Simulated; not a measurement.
# Si2H5Br: energy and gradient calculation

The run: energy and gradient calculation of Si2H5Br, SMILES [SiH3][SiH2]Br. Method and program: CCSD(T)/6-31G, RHF.

The geometry comes from this level: PBE0-D4/def2-TZVP. Figures and captions count atoms from 1; the log counts them from 0 in places.

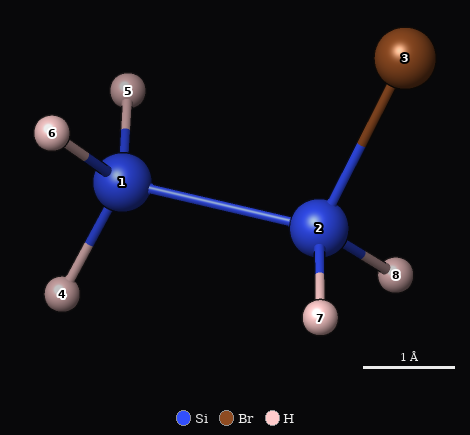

**Figure 1.** The structure as given in the input (ball-and-stick view, seen at a tilt; atoms are numbered from 1 in the order of the input).

Input:
```yaml
crystal:
  periodic: [false, false, false]
  atoms:
    - {symbol: Si, position_ang: [-0.690000, 0.902700, -0.398400]}
    - {symbol: Si, position_ang: [0.515800, -0.969400, 0.308800]}
    - {symbol: Br, position_ang: [2.500800, -0.280200, 1.059200]}
    - {symbol: H, position_ang: [-2.023500, 0.479600, -0.905700]}
    - {symbol: H, position_ang: [0.056200, 1.586200, -1.486000]}
    - {symbol: H, position_ang: [-0.870900, 1.834000, 0.744600]}
    - {symbol: H, position_ang: [-0.159800, -1.684200, 1.420900]}
    - {symbol: H, position_ang: [0.763500, -1.925900, -0.799300]}
basis:
  gaussian:
    orbitals: 6-31G-spherical.json
correlation:
  method: ccsd_t
  frozen_orbitals: {Br: 9, H: 0, Si: 5}
accuracy: high
scf:
  omitted_lower_state_checks: [cluster_reference, increment]
output: {forces: true, orbitals: {seedname: orbitals}}
```

Machine: 1 thread of Intel Xeon (Sapphire Rapids), 176 GiB of memory available, shared host.

Run as:
```bash
dft run job.yaml --threads 1 --pin off --max-ram 2610MiB --events-out events.jsonl --progress --plain --runs-dir runs
```

Output:
```
Functional definition: HF
  name "HF"
  exchange = exact_x
  correlation = 0
these checks for a lower state are left out or cut short: cluster_reference, increment
1351 factors; integrals over basis functions are off by at most 6.4e-9 eV
mean field evaluation 1: about -85789.1713 eV, gradient 1.3e1 eV
mean field evaluation 2: about -85789.1815 eV, gradient 1.3e1 eV
mean field evaluation 4: about -85789.9987 eV, gradient 1.4e0 eV
mean field evaluation 8: about -85790.0047 eV, gradient 3.9e-4 eV
mean field -85790.00467185 eV, -3152.7245211369 hartree, gradient 9.2e-9 eV, S^2 0.000000; 0 other end points of the search recorded, 0 dependent functions left out
19 core orbitals not correlated: weight in the atoms' cores, before any rotation towards them, 1.000 or more for the frozen orbitals, at most 0.000 for the correlated occupied ones
reference -85790.00467185 eV, -3152.7245211369 hartree; 15, 15 occupied and 29, 29 virtual orbitals, 1351 factors
second order -7.43308617 eV of doubles, -0.00000000 eV of singles
cycle   1  -7.92326969 eV  change   -4.9e-1 eV  update   7.5e-2
cycle   2  -8.27777418 eV  change   -3.5e-1 eV  update   2.7e-2
cycle   3  -8.29633245 eV  change   -1.9e-2 eV  update   6.6e-3
cycle   4  -8.29505870 eV  change    1.3e-3 eV  update   1.8e-3
cycle   5  -8.29646168 eV  change   -1.4e-3 eV  update   4.7e-4
cycle   6  -8.29632527 eV  change    1.4e-4 eV  update   1.5e-4
cycle   7  -8.29622415 eV  change    1.0e-4 eV  update   3.7e-5
cycle   8  -8.29626105 eV  change   -3.7e-5 eV  update   1.2e-5
cycle   9  -8.29627164 eV  change   -1.1e-5 eV  update   3.0e-6
cycle  10  -8.29626866 eV  change    3.0e-6 eV  update   8.3e-7
cycle  11  -8.29626932 eV  change   -6.7e-7 eV  update   2.7e-7
cycle  12  -8.29626916 eV  change    1.6e-7 eV  update   8.9e-8
cycle  13  -8.29626917 eV  change   -5.9e-9 eV  update   3.9e-8
cycle  14  -8.29626918 eV  change   -1.9e-8 eV  update   2.1e-8
cycle  15  -8.29626901 eV  change    1.8e-7 eV  update   9.4e-8
cycle  16  -8.29626898 eV  change    3.0e-8 eV  update   2.5e-8
cycle  17  -8.29626896 eV  change    1.2e-8 eV  update   7.3e-9
cycle  18  -8.29626896 eV  change    2.7e-9 eV  update   2.3e-9
perturbative correction -0.10558737 eV, -0.0038802644 hartree
the calculation of the forces begins
Total energy: -85798.40652819 eV, -3153.0332836622 hartree
Atom 0 at    -0.690000     0.902700    -0.398400 Å, force    -0.124865     0.019546    -0.055879 eV/Å
Atom 1 at     0.515800    -0.969400     0.308800 Å, force    -1.316231    -0.476325    -0.495140 eV/Å
Atom 2 at     2.500800    -0.280200     1.059200 Å, force     1.917540     0.611432     0.730930 eV/Å
Atom 3 at    -2.023500     0.479600    -0.905700 Å, force    -0.474856    -0.141356    -0.181656 eV/Å
Atom 4 at     0.056200     1.586200    -1.486000 Å, force     0.269381     0.244275    -0.382832 eV/Å
Atom 5 at    -0.870900     1.834000     0.744600 Å, force    -0.058451     0.332189     0.408571 eV/Å
Atom 6 at    -0.159800    -1.684200     1.420900 Å, force    -0.267704    -0.252150     0.375694 eV/Å
Atom 7 at     0.763500    -1.925900    -0.799300 Å, force     0.055185    -0.337611    -0.399689 eV/Å
Dipole moment:    -0.457660    -0.075035    -0.181861 e Å
Checks for a lower state left out: cluster_reference, increment
```

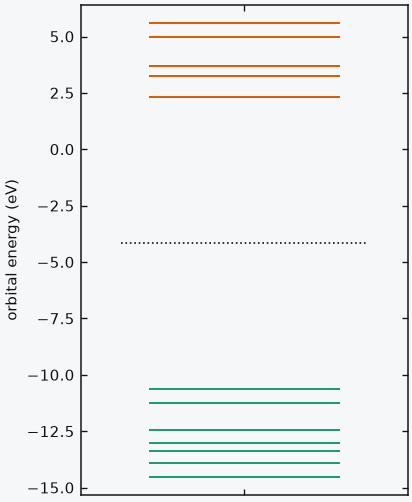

**Figure 2.** Orbital energies near the frontier (SCF reference); the dotted line parts filled from empty levels, and levels within 0.02 eV of each other stand side by side. Highest filled −10.64 eV, lowest empty 2.32 eV, 12.96 eV apart.

Results in brief:

```tsv
quantity	value
outcome	converged
total energy	−3153.033284 hartree
SCF energy	−3152.724521 hartree
MP2 energy	−3152.997682 hartree
CCSD energy	−3153.029403 hartree
correlation energy	−0.308763 hartree
(T) correction	−0.003880 hartree
basis functions	63
largest force	2.141 eV/Å
T1 diagnostic	0.007
SCF solution under orbital rotations	stable
HOMO of the SCF reference	−10.64 eV
LUMO of the SCF reference	2.32 eV
wall time	13 s
peak memory	0.3 GiB
```
